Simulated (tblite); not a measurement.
**C₁₀H₂₀S₅Zn (charge +2): geometry relaxation (part 1 of 2)**

C₁₀H₂₀S₅Zn, charge +2, computed with GFN2-xTB geometry optimisation, gas phase (tblite 0.8.0).

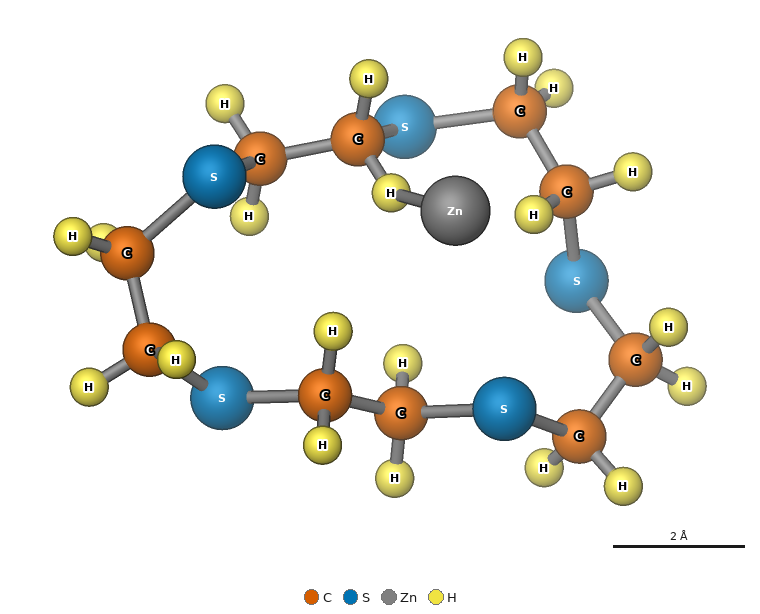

**Figure 1.** The starting structure (ball-and-stick view, seen at a tilt). Sticks mark near contacts.

Input:
```
{"job": {"kind": "relax", "xc": "GFN2-xTB", "basis": "xTB"}, "charge": 2, "multiplicity": 1}
C     -2.421900     3.438400    -0.356200
C     -3.387300     2.285000    -0.057600
S     -2.953500     0.707800    -0.878800
C     -2.192400    -0.174200     0.514800
C     -1.450100    -1.412400     0.011600
S     -0.669100    -2.286000     1.407300
C      0.051100    -3.703600     0.505800
C      1.579100    -3.659500     0.392100
S      2.194800    -2.463300    -0.839900
C      2.826800    -1.172100     0.289200
C      3.460200     0.011200    -0.453900
S      2.320300     1.009300    -1.479100
C      1.321800     1.793200    -0.161700
C      0.220700     2.637800    -0.795500
S     -0.831500     3.352400     0.529100
Zn     0.856700     0.525100     2.383500
H     -2.266000     3.567000    -1.430100
H     -2.902600     4.361000    -0.006800
H     -3.504500     2.130700     1.030000
H     -4.370200     2.559400    -0.431300
H     -1.502400     0.491900     1.043100
H     -2.988900    -0.463700     1.216000
H     -0.667100    -1.117200    -0.697400
H     -2.149100    -2.103400    -0.485700
H     -0.216300    -4.590500     1.094100
H     -0.429700    -3.827000    -0.468300
H      2.051100    -3.498400     1.363800
H      1.913200    -4.644000     0.043100
H      3.602300    -1.634500     0.909600
H      2.033500    -0.833600     0.956900
H      4.268900    -0.344300    -1.107800
H      3.930000     0.686700     0.274300
H      1.983900     2.411100     0.449000
H      0.890300     1.006900     0.460600
H      0.639300     3.470000    -1.374500
H     -0.389100     2.029500    -1.467400
```

The first line tells a small driver script what to run in tblite; the rest is the geometry in Å.

Command:
```bash
OMP_NUM_THREADS=1 python <driver script> task.json out
```

Output:
```
step      E/eV     max force
  0   -1289.75202    1.220
  1   -1289.81700    0.636
  2   -1289.85641    0.599
  3   -1289.88746    0.561
  4   -1289.92550    0.507
  5   -1289.95521    0.460
  6   -1289.98035    0.415
  7   -1290.00774    0.408
  8   -1290.04324    0.398
  9   -1290.08030    0.346
 10   -1290.11265    0.399
 11   -1290.13586    0.291
 12   -1290.15132    0.269
 13   -1290.16320    0.196
 14   -1290.17318    0.190
 15   -1290.18116    0.186
 16   -1290.18704    0.117
 17   -1290.19169    0.134
 18   -1290.19659    0.141
 19   -1290.20269    0.167
 20   -1290.20981    0.184
 21   -1290.21659    0.142
 22   -1290.22213    0.138
 23   -1290.22730    0.146
 24   -1290.23329    0.166
 25   -1290.23950    0.166
 26   -1290.24450    0.121
 27   -1290.24835    0.119
 28   -1290.25199    0.108
 29   -1290.25611    0.129
 30   -1290.26050    0.117
 31   -1290.26475    0.152
 32   -1290.26928    0.158
 33   -1290.27515    0.141
 34   -1290.28287    0.181
 35   -1290.29147    0.189
 36   -1290.29979    0.215
 37   -1290.30770    0.204
 38   -1290.31534    0.148
 39   -1290.32246    0.169
 40   -1290.32831    0.148
 41   -1290.33307    0.167
 42   -1290.33788    0.163
 43   -1290.34242    0.167
 44   -1290.34821    0.200
 45   -1290.35372    0.157
 46   -1290.36064    0.164
 47   -1290.36518    0.174
 48   -1290.37357    0.200
 49   -1290.38009    0.213
 50   -1290.38703    0.184
 51   -1290.39274    0.272
 52   -1290.40093    0.266
 53   -1290.41161    0.243
 54   -1290.42678    0.304
 55   -1290.43884    0.277
 56   -1290.45668    0.351
 57   -1290.46911    0.444
 58   -1290.49023    0.339
 59   -1290.50912    0.327
 60   -1290.53170    0.409
 61   -1290.57520    0.614
 62   -1290.62312    0.583
 63   -1290.64957    0.687
 64   -1290.69452    0.394
 65   -1290.65605    0.372
 66   -1290.71648    0.313
 67   -1290.65608    0.339
 68   -1290.72415    0.635
 69   -1290.66625    0.469
 70   -1290.73691    0.291
 71   -1290.71408    0.646
 72   -1290.75167    0.364
 73   -1290.75458    0.324
 74   -1290.75979    0.394
 75   -1290.76034    0.473
 76   -1290.75962    0.468
 77   -1290.76192    0.461
 78   -1290.76343    0.443
 79   -1290.76890    0.364
 80   -1290.77631    0.270
 81   -1290.78190    0.220
 82   -1290.79407    0.131
 83   -1290.79729    0.132
 84   -1290.80317    0.148
 85   -1290.80732    0.139
 86   -1290.81317    0.138
 87   -1290.81944    0.227
 88   -1290.82780    0.281
 89   -1290.83764    0.254
 90   -1290.84823    0.196
 91   -1290.85854    0.223
 92   -1290.86874    0.220
 93   -1290.87804    0.251
 94   -1290.88665    0.245
 95   -1290.89513    0.246
 96   -1290.90343    0.288
 97   -1290.91172    0.260
 98   -1290.92115    0.217
 99   -1290.93154    0.209
100   -1290.94149    0.221
101   -1290.95114    0.254
102   -1290.96215    0.266
103   -1290.97590    0.300
104   -1290.99693    0.393
105   -1291.02749    0.552
106   -1291.05661    0.714
107   -1291.09515    0.689
108   -1291.15830    0.536
109   -1291.20678    0.395
110   -1291.23154    0.522
111   -1291.26359    0.395
112   -1291.31490    0.306
113   -1291.34547    0.302
114   -1291.38080    0.264
115   -1291.39839    0.233
116   -1291.41487    0.345
117   -1291.42983    0.296
118   -1291.44850    0.269
119   -1291.47458    0.251
120   -1291.48777    0.193
121   -1291.50032    0.185
122   -1291.51156    0.193
123   -1291.52356    0.262
124   -1291.53511    0.247
125   -1291.54719    0.236
126   -1291.55986    0.198
127   -1291.57331    0.209
128   -1291.58693    0.207
129   -1291.59940    0.237
130   -1291.60954    0.210
131   -1291.61767    0.194
132   -1291.62471    0.172
133   -1291.63214    0.233
134   -1291.64032    0.268
135   -1291.64689    0.174
136   -1291.65244    0.145
137   -1291.65677    0.110
138   -1291.66253    0.176
139   -1291.66663    0.164
140   -1291.67093    0.120
141   -1291.67322    0.082
142   -1291.67508    0.078
143   -1291.67700    0.093
144   -1291.67930    0.099
145   -1291.68147    0.084
146   -1291.68349    0.092
147   -1291.68554    0.122
148   -1291.68759    0.098
149   -1291.68921    0.078
150   -1291.69032    0.061
151   -1291.69116    0.066
152   -1291.69190    0.063
153   -1291.69265    0.064
154   -1291.69341    0.061
155   -1291.69416    0.060
156   -1291.69496    0.066
157   -1291.69584    0.058
158   -1291.69677    0.070
159   -1291.69772    0.070
160   -1291.69862    0.090
161   -1291.69941    0.068
162   -1291.70011    0.048
163   -1291.70082    0.054
164   -1291.70149    0.060
165   -1291.70205    0.050
166   -1291.70252    0.044
167   -1291.70300    0.044
168   -1291.70354    0.056
169   -1291.70405    0.054
170   -1291.70448    0.037
171   -1291.70487    0.035
172   -1291.70532    0.051
173   -1291.70586    0.058
174   -1291.70636    0.046
175   -1291.70670    0.042
176   -1291.70695    0.025
177   -1291.70717    0.039
178   -1291.70741    0.042
179   -1291.70765    0.041
180   -1291.70789    0.040
181   -1291.70812    0.034
182   -1291.70835    0.031
183   -1291.70855    0.029
184   -1291.70874    0.023
185   -1291.70892    0.028
186   -1291.70909    0.032
187   -1291.70925    0.028
188   -1291.70940    0.025
189   -1291.70955    0.025
190   -1291.70968    0.026
191   -1291.70979    0.017
```

Trajectory as extended XYZ (Å, eV, eV/Å), 6 of the 24 frames kept, from step=0 to step=191:
```
36
Properties=species:S:1:pos:R:3:forces:R:3 step=0 energy=-1289.75202
C    -2.4219    3.4384   -0.3562   -0.3940   0.2440   0.0440
C    -3.3873    2.2850   -0.0576    0.0500  -0.0560   0.4530
S    -2.9535    0.7078   -0.8788   -0.0390   0.4400   0.0040
C    -2.1924   -0.1742    0.5148   -0.0380  -0.5750   0.3500
C    -1.4501   -1.4124    0.0116   -0.2990   0.3160  -0.3520
S    -0.6691   -2.2860    1.4073    0.0660   0.0710  -0.0130
C     0.0511   -3.7036    0.5058    0.2900  -0.3950   0.0750
C     1.5791   -3.6595    0.3921   -0.1580  -0.3900   0.0220
S     2.1948   -2.4633   -0.8399   -0.1560   0.1000   0.1510
C     2.8268   -1.1721    0.2892    0.6900   0.2340  -0.3120
C     3.4602    0.0112   -0.4539    0.3510  -0.1180   0.2870
S     2.3203    1.0093   -1.4791    0.0480  -0.3890   0.0700
C     1.3218    1.7932   -0.1617    0.3250   0.7610  -0.8960
C     0.2207    2.6378   -0.7955    0.2170  -0.1030   0.0910
S    -0.8315    3.3524    0.5291   -0.1340  -0.2160  -0.3130
Zn    0.8567    0.5251    2.3835   -0.3970  -0.2350   0.4830
H    -2.2660    3.5670   -1.4301    0.1870  -0.1750   0.1530
H    -2.9026    4.3610   -0.0068    0.0970  -0.1240   0.0980
H    -3.5045    2.1307    1.0300    0.2200  -0.0680  -0.4530
H    -4.3702    2.5594   -0.4313   -0.0770   0.0210  -0.2330
H    -1.5024    0.4919    1.0431    0.0000   0.1480  -0.0190
H    -2.9889   -0.4637    1.2160    0.1420   0.0290  -0.1790
H    -0.6671   -1.1172   -0.6974   -0.1070  -0.1280   0.0320
H    -2.1491   -2.1034   -0.4857    0.2040   0.1970   0.1870
H    -0.2163   -4.5905    1.0941    0.0700   0.1620   0.0570
H    -0.4297   -3.8270   -0.4683    0.0930   0.2870   0.1070
H     2.0511   -3.4984    1.3638   -0.0740   0.1840  -0.1270
H     1.9132   -4.6440    0.0431   -0.0600   0.1190  -0.0830
H     3.6023   -1.6345    0.9096   -0.0110   0.0160  -0.1040
H     2.0335   -0.8336    0.9569   -0.3160  -0.0540   0.1240
H     4.2689   -0.3443   -1.1078   -0.3690   0.1010  -0.0520
H     3.9300    0.6867    0.2743   -0.1320  -0.0880  -0.1000
H     1.9839    2.4111    0.4490    0.0040   0.0300  -0.0170
H     0.8903    1.0069    0.4606   -0.2150  -0.2520   0.1790
H     0.6393    3.4700   -1.3745    0.0060  -0.1210   0.1650
H    -0.3891    2.0295   -1.4674   -0.0850   0.0260   0.1200
36
Properties=species:S:1:pos:R:3:forces:R:3 step=5 energy=-1289.95521
C    -2.4507    3.4507   -0.3498    0.1880   0.0300   0.0370
C    -3.4010    2.2990   -0.0520   -0.0020  -0.0370   0.0040
S    -2.9403    0.7516   -0.8686    0.0910  -0.2400  -0.1680
C    -2.1946   -0.1835    0.5288   -0.0580   0.1140  -0.1230
C    -1.4569   -1.3924   -0.0033    0.0720  -0.0840   0.0630
S    -0.6508   -2.2722    1.3931    0.0600   0.0660   0.1040
C     0.0696   -3.7246    0.5195   -0.1050   0.1750   0.0560
C     1.5781   -3.6834    0.3922    0.0890   0.1430  -0.0640
S     2.1640   -2.4426   -0.8228   -0.0150   0.0270  -0.1310
C     2.8600   -1.1623    0.2953   -0.0400  -0.1790   0.0270
C     3.4843    0.0099   -0.4346   -0.0820  -0.0280  -0.0800
S     2.3254    0.9394   -1.4852   -0.1850   0.1050  -0.0390
C     1.3541    1.8149   -0.2134   -0.1320  -0.0580   0.1510
C     0.2305    2.6327   -0.8099    0.0000   0.0140  -0.0460
S    -0.8496    3.3145    0.5043    0.1340  -0.0440   0.2920
Zn    0.7602    0.4667    2.4865   -0.3280  -0.1900   0.2600
H    -2.2419    3.5371   -1.4124   -0.0930   0.0850  -0.0760
H    -2.9017    4.3719    0.0225    0.0310   0.0150  -0.0430
H    -3.4742    2.1115    1.0150   -0.1200   0.0510   0.0790
H    -4.3764    2.5589   -0.4618   -0.0920   0.0180   0.0580
H    -1.5113    0.5043    1.0393    0.0060   0.0190   0.1050
H    -2.9937   -0.4786    1.2106    0.0100  -0.0040  -0.0300
H    -0.6759   -1.1249   -0.7137   -0.0040   0.0840  -0.1000
H    -2.1453   -2.0921   -0.4732   -0.0840  -0.0270  -0.0190
H    -0.2123   -4.5897    1.1228   -0.0150   0.0260  -0.0170
H    -0.4121   -3.7785   -0.4534   -0.0290  -0.0690  -0.0250
H     2.0434   -3.4696    1.3501    0.1060  -0.0740   0.0540
H     1.9168   -4.6514    0.0175    0.0470   0.0400   0.0230
H     3.6252   -1.6416    0.9026    0.0900  -0.0640   0.0610
H     2.0284   -0.8548    0.9458    0.0800   0.0630   0.0990
H     4.2379   -0.3362   -1.1402    0.1240  -0.0270   0.0480
H     3.9329    0.6970    0.2834    0.0760  -0.0050  -0.0560
H     1.9955    2.4274    0.4265    0.1140   0.0240  -0.2420
H     0.8961    1.0363    0.4381    0.0770  -0.0130   0.0200
H     0.6423    3.4732   -1.3632   -0.0360   0.1070  -0.1320
H    -0.4039    2.0276   -1.4544    0.0240  -0.0630  -0.1500
```

Cost: the GFN2-xTB geometry optimisation behind this (36 atoms in its input) needed 8.3 s of wall time on one thread of Intel Xeon 6975P-C, with a peak memory of 0.19 GiB. The host was shared with other jobs.
